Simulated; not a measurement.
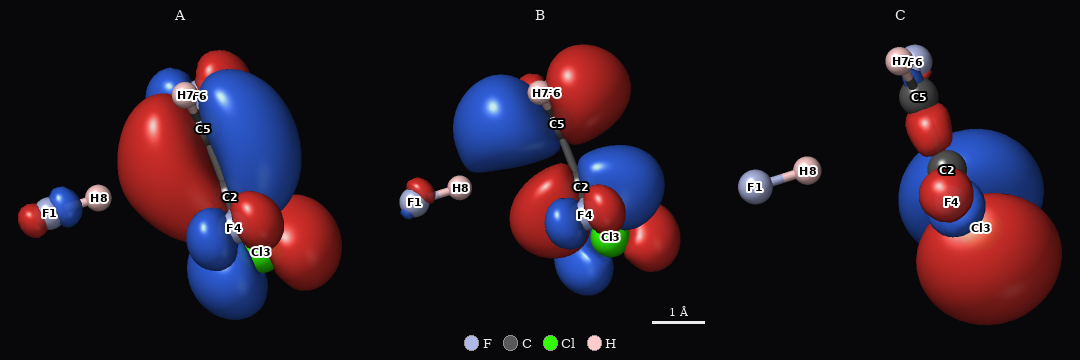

*HF···C2HClF2. Three frontier orbitals at ±0.1 Å⁻³ᐟ² (red and blue are the two phases), in no order.*

The product side of a reaction path; geometry: PBE0-D4/def2-TZVP; a saddle point, not a minimum.

Theory: RKS PBE0-D4/def2-TZVPP.

Input file:

```
crystal:
  periodic: [false, false, false]
  atoms:
    - {symbol: F, position_ang: [-2.258245, 1.022136, -0.148847]}
    - {symbol: C, position_ang: [0.386223, -0.845426, 0.130496]}
    - {symbol: Cl, position_ang: [0.366344, -1.878637, -1.208320]}
    - {symbol: F, position_ang: [-0.063169, -1.381344, 1.251652]}
    - {symbol: C, position_ang: [0.822515, 0.410381, 0.122820]}
    - {symbol: F, position_ang: [1.301313, 0.968196, -0.979996]}
    - {symbol: H, position_ang: [0.844053, 1.028487, 1.011366]}
    - {symbol: H, position_ang: [-1.398933, 0.676206, -0.179069]}
basis:
  gaussian: {orbitals: def2-TZVPP}
hamiltonian: {xc: pbe0, dispersion: d4}
output: {orbitals: {seedname: orbitals}}
```

Run with:

```sh
dft run in.yaml --threads 4 --pin off --events-out ev --progress --plain --max-ram 9574MiB
```

**Order the three orbitals by energy and name them.**

C is the HOMO−1 (−10.33 eV). Its weight (Hirshfeld) is mainly on Cl3 (about 90 %); largely a lone pair of Cl3. A is the HOMO (−8.09 eV). Its weight (Hirshfeld) is mainly on C5 (about 30 %), C2 (about 25 %), Cl3 (about 20 %), F6 (about 10 %) and F4 (about 10 %). B is the LUMO (−0.71 eV). It lies mainly on C5 (about 35 %), C2 (about 30 %), Cl3 (about 15 %), F6 (about 5 %) and F4 (about 5 %); π-antibonding (π*) across C5–C2.

**What is the HOMO–LUMO gap?**

7.38 eV between the orbital energies.

The PBE0-D4/def2-TZVPP run behind this (8 atoms in its input) took 2.9 s of wall time on 4 threads of virtual AMD Turin. The host was shared, so the time is rough. The program was a development build.
